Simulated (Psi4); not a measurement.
**Run report: HgCl$_{2}$, single-point calculation**

- system: HgCl$_{2}$, SMILES [Cl][Hg][Cl]
- method: AQCC/def2-SVP, RHF, core potentials def2 (Psi4 1.11)

A bond length was changed on purpose from its optimised value.

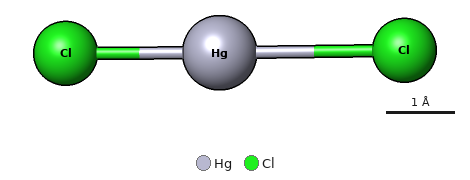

Figure 1. The input geometry (ball-and-stick view, seen on its broad side). Sticks mark near contacts.

**Input (cl2hg_ase.py)**
```python
import numpy as np
from ase.calculators.psi4 import Psi4
from ase import Atoms

mol = Atoms(['Hg', 'Cl', 'Cl'], positions=[
    [-0.004356, -0.000148, -0.459207],
    [-0.014700, -0.020320, 2.301100],
    [0.022504, 0.027192, -2.761947],
])
calc = Psi4(atoms=mol, method='aqcc', basis='def2-SVP', memory='1600MB', num_threads=1, charge=0, multiplicity=1, label='psi4-calc', reference='rhf')
calc.psi4.set_options({'scf_type': 'cd', 'num_frozen_docc': 10})
mol.calc = calc

print(f'energy: {mol.get_potential_energy():.6f} eV')
```

Machine: 1 thread of INTEL XEON PLATINUM @ 2.30GHz (Emerald Rapids), 24 GiB of memory available, shared host.

Launch command:
```bash
python cl2hg_ase.py
```

**What the program printed**
```
=> Loading Basis Set <=

    Name: DEF2-SVP
    Role: ORBITAL
    Keyword: BASIS

    !!!  WARNING: ECP capability is in beta. Please check occupations closely.  !!!

         ---------------------------------------------------------
                                   SCF
                              RHF Reference
                        1 Threads,   1525 MiB Core
         ---------------------------------------------------------

  ==> Geometry <==

    Molecular point group: c1
    Full point group: C1

    Geometry (in Angstrom), charge = 0, multiplicity = 1:

       Center              X                  Y                   Z               Mass
    ------------   -----------------  -----------------  -----------------  -----------------
         HG          -0.002124045008    -0.000921842735    -0.058845537799   201.970643400000
         CL          -0.012468045008    -0.021093842735     2.701461462201    34.968852682000
         CL           0.024735954992     0.026418157265    -2.361585537799    34.968852682000

  Running in c1 symmetry.

  Rotational constants: A =   2480.51585  B =      0.03738  C =      0.03738 [cm^-1]
  Rotational constants: A = 74363994.39060  B =   1120.61466  C =   1120.59777 [MHz]
  Nuclear repulsion =  173.504768157675272

  Charge       = 0
  Multiplicity = 1
  Electrons    = 54
  Nalpha       = 27
  Nbeta        = 27

  ==> Algorithm <==

  SCF Algorithm Type is CD.
  DIIS enabled.
  MOM disabled.
  Fractional occupation disabled.
  Guess Type is SAD.
  Energy threshold   = 1.00e-08
  Density threshold  = 1.00e-08
  Integral threshold = 1.00e-12

  ==> Primary Basis <==

  Basis Set: DEF2-SVP
    Blend: DEF2-SVP
    Number of shells: 28
    Number of basis functions: 68
    Number of Cartesian functions: 75
    Spherical Harmonics?: true
    Max angular momentum: 3

  Core potential: DEF2-SVP
    Number of shells: 4
    Number of ECP primitives: 10
    Number of ECP core electrons: 60
    Max angular momentum: 3

  ==> Integral Setup <==

  ==> CDJK: Cholesky-decomposed J/K Matrices <==

    J tasked:                     Yes
    K tasked:                     Yes
    wK tasked:                     No
    Integrals threads:              1
    Memory [MiB]:                1144
    Algorithm:                   Core
    Integral Cache:              NONE
    Schwarz Cutoff:             1E-12
    Cholesky tolerance:      1.00E-04
    No. Cholesky vectors:         338

  Minimum eigenvalue in the overlap matrix is 1.0132541153E-02.
  Reciprocal condition number of the overlap matrix is 2.8764641942E-03.
    Using symmetric orthogonalization.

  ==> Pre-Iterations <==

  SCF Guess: Superposition of Atomic Densities via on-the-fly atomic UHF (no occupation information).

   -------------------------
    Irrep   Nso     Nmo
   -------------------------
     A         68      68
   -------------------------
    Total      68      68
   -------------------------

  ==> Iterations <==

                        Total Energy        Delta E     RMS |[F,P]|

   @RHF iter SAD: -1069.90313944147329   -1.06990e+03   0.00000e+00
   @RHF iter   1: -1071.12649992106640   -1.22336e+00   5.14342e-03 ADIIS/DIIS
   @RHF iter   2: -1071.23067598016860   -1.04176e-01   3.10528e-03 ADIIS/DIIS
   @RHF iter   3: -1071.25356114106967   -2.28852e-02   5.99142e-04 ADIIS/DIIS
   @RHF iter   4: -1071.25644662215291   -2.88548e-03   2.58374e-04 ADIIS/DIIS
   @RHF iter   5: -1071.25712616983333   -6.79548e-04   6.31003e-05 DIIS
   @RHF iter   6: -1071.25715407813641   -2.79083e-05   1.14122e-05 DIIS
   @RHF iter   7: -1071.25715541591376   -1.33778e-06   1.60427e-06 DIIS
   @RHF iter   8: -1071.25715542650664   -1.05929e-08   4.99388e-07 DIIS
   @RHF iter   9: -1071.25715542745638   -9.49740e-10   9.77857e-08 DIIS
   @RHF iter  10: -1071.25715542752596   -6.95763e-11   2.65719e-08 DIIS
   @RHF iter  11: -1071.25715542753073   -4.77485e-12   1.02037e-08 DIIS
   @RHF iter  12: -1071.25715542753164   -9.09495e-13   3.32520e-09 DIIS
  Energy and wave function converged.

  ==> Post-Iterations <==

    Orbital Energies [Eh]
    ---------------------

    Doubly Occupied:

       1A   -104.801684     2A   -104.751579     3A    -10.562395
       4A    -10.508865     5A     -8.037027     6A     -8.034162
       7A     -8.034162     8A     -7.983306     9A     -7.981062
      10A     -7.981062    11A     -5.174590    12A     -3.167366
      13A     -3.165734    14A     -3.165734    15A     -1.080461
      16A     -1.004613    17A     -0.741080    18A     -0.741079
      19A     -0.737074    20A     -0.733680    21A     -0.733664
      22A     -0.510357    23A     -0.467225    24A     -0.467225
      25A     -0.424119    26A     -0.415315    27A     -0.415314

    Virtual:

      28A     -0.023230    29A      0.059249    30A      0.059264
      31A      0.189032    32A      0.236902    33A      0.567864
      34A      0.567909    35A      0.572879    36A      0.572982
      37A      0.687761    38A      0.770491    39A      0.839559
      40A      0.839921    41A      0.958210    42A      0.958215
      43A      1.040198    44A      1.040204    45A      1.052032
      46A      1.052040    47A      1.091598    48A      1.091599
      49A      1.104904    50A      1.104905    51A      1.133923
      52A      1.182756    53A      1.182845    54A      1.188559
      55A      1.260149    56A      1.260155    57A      1.460553
      58A      1.596131    59A      1.760519    60A      1.760639
      61A      1.760846    62A      1.760851    63A      1.794479
      64A      1.794507    65A      1.976893    66A      2.453188
      67A     33.575712    68A    121.588930

    Final Occupation by Irrep:
              A
    DOCC [    27 ]
    NA   [    27 ]
    NB   [    27 ]

  @RHF Final Energy: -1071.25715542753164

   => Energetics <=

    Nuclear Repulsion Energy =            173.5047681576752723
    One-Electron Energy =               -1885.8839814072057379
    Two-Electron Energy =                 641.1220578219987374
    Total Energy =                      -1071.2571554275318704

Computation Completed

Properties will be evaluated at   0.000000,   0.000000,   0.000000 [a0]

Properties computed using the SCF density matrix

 Multipole Moments:

 ------------------------------------------------------------------------------------
     Multipole            Electronic (a.u.)      Nuclear  (a.u.)        Total (a.u.)
 ------------------------------------------------------------------------------------

 L = 1.  Multiply by 2.5417464519 to convert [e a0] to [Debye]
 Dipole X            :         -0.3227792            0.3138336           -0.0089456
 Dipole Y            :         -0.1371562            0.1362048           -0.0009514
 Dipole Z            :         -9.5120595            8.6945920           -0.8174675
 Magnitude           :                                                    0.8175170

 ------------------------------------------------------------------------------------

	total time  =          1 seconds =       0.02 minutes
 MINTS: Wrapper to libmints.

   Calculation information:
      Number of threads:                 1
      Number of atoms:                   3
      Number of AO shells:              28
      Number of SO shells:              28
      Number of primitives:             55
      Number of atomic orbitals:        75
      Number of basis functions:        68

      Number of irreps:                  1
      Integral cutoff                 1.00e-12
      Number of functions per irrep: [  68 ]

 OEINTS: Overlap, kinetic, potential, dipole, and quadrupole integrals
         stored in file 35.

      Computing two-electron integrals...done
      Computed 1853413 non-zero two-electron integrals.
        Stored in file 33.

        ==> Transform all two-electron integrals <==

	Presorting SO-basis two-electron integrals.
	Sorting File: SO Ints (nn|nn) nbuckets = 1
	Constructing frozen core operators
	Starting first half-transformation.
	Sorting half-transformed integrals.
	First half integral transformation complete.
	Starting second half-transformation.
	Two-electron integral transformation complete.

	total time  =          0 seconds =       0.00 minutes

        **********************************************************
        *                                                        *
        *                   CCSD Integral Sort                   *
        *                                                        *
        **********************************************************

        CC integral sort will use                     33.93 mb

        Number of (ab|cd) temporary files:                2
        Number of (ab|ci) temporary files:                3
        Starting temporary file number:                 270

        Initial sort........done.

        Sort (IJ|KL)........done.
        Sort (IJ|KA) 1/2....done.
        Sort (IJ|KA) 2/2....done.
        Sort (IA|JB)........done.
        Sort (IJ|AB)........done.
        Sort (IA|BC) 1/3....done.
        Sort (IA|BC) 2/3....done.
        Sort (IA|BC) 3/3....done.
        Sort (AB|CD) 1/2....done.
        Sort (AB|CD) 2/2....done.

	total time  =          1 seconds =       0.02 minutes

        *******************************************************
        *                                                     *
        *                        AQCC                         *
        *         Averaged Quadratic Coupled Cluster          *
        *                                                     *
        *                                                     *
        *******************************************************

  ==> Input parameters <==

        Freeze core orbitals?                 yes
        Use frozen natural orbitals?           no
        r_convergence:                  1.000e-07
        e_convergence:                  1.000e-06
        Number of DIIS vectors:                 8
        Number of frozen core orbitals:        10
        Number of active occupied orbitals:    17
        Number of active virtual orbitals:     41
        Number of frozen virtual orbitals:      0

  ==> Memory <==

        available memory =                           1525.88 mb
        minimum memory requirements for QCISD =        11.17 mb
        (T) algorithm:                                  9.14 mb (low-memory)
        memory requirements for QCISD(T) =              9.14 mb

  ==> Define tiling <==

        v(ab,cd) diagrams will be evaluated in   1 blocks.
        v(ab,ci) diagrams will be evaluated in   1 blocks over ov2.
        v(ab,ci) diagrams will be evaluated in   1 blocks over ov.

  Allocate cpu memory (    20.11 mb).....done.
  Initialize cpu memory..................done.

  Begin AQCC iterations

   Iter  DIIS          Energy       d(Energy)          |d(T)|     time
      0   0 1   -0.6131081137   -0.6131081137    0.3622468803        0
      1   1 1   -0.5926525323    0.0204555814    0.0889336373        0
      2   2 1   -0.6132650085   -0.0206124762    0.0349467062        0
      3   3 1   -0.6166735500   -0.0034085416    0.0242900891        0
      4   4 1   -0.6184340613   -0.0017605112    0.0100961341        0
      5   5 1   -0.6188106331   -0.0003765718    0.0046827529        0
      6   6 1   -0.6188896046   -0.0000789716    0.0018068697        0
      7   7 1   -0.6189018503   -0.0000122457    0.0006283093        0
      8   8 1   -0.6189031919   -0.0000013416    0.0002131257        0
      9   8 2   -0.6189033522   -0.0000001603    0.0000989062        0
     10   8 3   -0.6189033840   -0.0000000318    0.0000416603        0
     11   8 4   -0.6189033903   -0.0000000063    0.0000196394        0
     12   8 5   -0.6189033915   -0.0000000012    0.0000084516        1
     13   8 6   -0.6189033917   -0.0000000002    0.0000041982        0
     14   8 7   -0.6189033918   -0.0000000001    0.0000016445        0
     15   8 8   -0.6189033918   -0.0000000000    0.0000008571        0
     16   8 1   -0.6189033918   -0.0000000000    0.0000004904        0
     17   8 2   -0.6189033918   -0.0000000000    0.0000003125        0
     18   8 3   -0.6189033918   -0.0000000000    0.0000001828        0
     19   8 4   -0.6189033918   -0.0000000000    0.0000001149        0
     20   8 5   -0.6189033918   -0.0000000000    0.0000000629        0

  AQCC iterations converged!

  AQCC variational energy:      -0.618903391804
  AQCC transition energy:       -0.618903395355

        OS SCS-MP2 correlation energy:          -0.500855275144
        SS SCS-MP2 correlation energy:          -0.065242905899
        SCS-MP2 correlation energy:             -0.566098181043
      * SCS-MP2 total energy:                -1071.823253608575

        OS MP2 correlation energy:              -0.417379395953
        SS MP2 correlation energy:              -0.195728717698
        MP2 correlation energy:                 -0.613108113651
      * MP2 total energy:                    -1071.870263541183

        OS AQCC correlation energy:             -0.441633761006
        SS AQCC correlation energy:             -0.177269634349
        AQCC correlation energy:                -0.618903391804
      * AQCC total energy:                   -1071.876058819336

  Total time for AQCC iterations:       1.14 s (user)
                                        0.41 s (system)
                                           1 s (total)

  Time per iteration:                   0.06 s (user)
                                        0.02 s (system)
                                        0.05 s (total)

	total time  =          1 seconds =       0.02 minutes
```

**Standard output**
```
energy: -29167.233207 eV
```

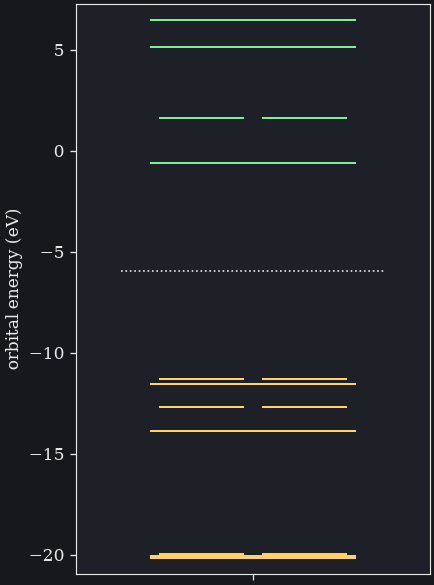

Figure 2. Orbital energies near the frontier (SCF reference); the dotted line parts filled from empty levels, and levels within 0.02 eV of each other stand side by side. Highest filled −11.30 eV, lowest empty −0.63 eV, 10.67 eV apart.

**Results in brief**

- outcome: converged
- total energy: −1071.876059 hartree
- SCF energy: −1071.257155 hartree
- MP2 energy: −1071.870264 hartree
- correlation energy: −0.618903 hartree
- basis functions: 68
- HOMO of the SCF reference: −11.30 eV
- LUMO of the SCF reference: −0.63 eV
- wall time: 4.8 s
- peak memory: 0.37 GiB
